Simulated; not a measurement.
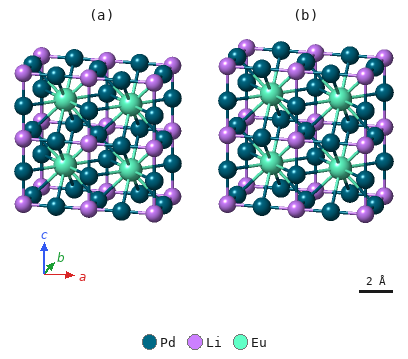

The structure of a crystal of LiEuPd$_{3}$ (a generated structure, set up in Pm-3m) before (left) and after (right) a relaxation, at one scale.

A ball-and-stick model of the cell of the calculation, repeated 2 × 1 × 2 with one cell outlined, seen slightly off an axis.

The start is a swapped structure.

Theory: DFT, PAW plane waves, PBE.

The input:
```yaml
crystal:
  lattice:
    - [4.23901663, 0.0, 0.0]
    - [0.0, 4.23901663, 0.0]
    - [0.0, 0.0, 4.23901663]
  atoms:
    - { symbol: Pd, position: [0.5, 0.0, 0.0], spin: 1.0 }
    - { symbol: Pd, position: [0.0, 0.5, 0.0], spin: -1.0 }
    - { symbol: Pd, position: [0.0, 0.0, 0.5], spin: 1.0 }
    - { symbol: Li, position: [0.0, 0.0, 0.0] }
    - { symbol: Eu, position: [0.5, 0.5, 0.5], spin: -7.0 }
kpoints:
  mp_grid: { grid: [6, 6, 6], shift: [0, 0, 0] }
magnetization:
  spin_polarized: true
scf:
  occupations: { method: fermi_dirac }
  lower_state_search: "off"
hamiltonian:
  pseudopotentials: { kind: paw }
  xc: pbe
basis:
  ecutwfc: 420
  fft_grid_basis: typed
relax:
  max_steps: 80
  cell: { p_target: 0.0 }
  f_tol: 0.03
output:
  forces: true
  stress: true
  eigenvalues: true
  bader: true
  populations: true
  elf: true
  write_potential: true
  volumetric_format: npy
  dos:
    e_range: [-12, 8]
    de: 0.05
    projected: { site_lists: { Eu: [Eu], Li: [Li], Pd: [Pd] } }
  write_density: true
checkpoint:
  read: saved_state
```

Run as
```bash
dft run input.yaml --threads 2 --pin off --max-ram 4096MiB --backend cpu --events-out ev --progress --plain --runs-dir out
```

What changed between the two?

Answer. The atoms keep their places relative to the cell (all moves are under 0.005 Å). The volume changes by +17.0 %, with a = b = c 4.239 → 4.467 Å (+5.4 %). Some distances before and after: Pd1–Eu5 2.997 → 3.159 Å, Pd1–Li4 2.120 → 2.233 Å. The space group stays Pm-3m (No. 221). After 4 accepted moves (6 points after the start) the energy has fallen by 117 meV per atom. All forces vanish by symmetry, so only the cell relaxes. The pressure goes from 16.90 to 0.00 GPa. At 2 points the geometry stayed and the basis and grid were re-selected for the new cell (energy shift of 0.9 meV per atom at most each time). Cost: 100 s on 2 threads of Arm Neoverse V1, on a shared host, peak memory 0.59 GiB.

Limits of the set-up: 4f states are treated without a Hubbard U.
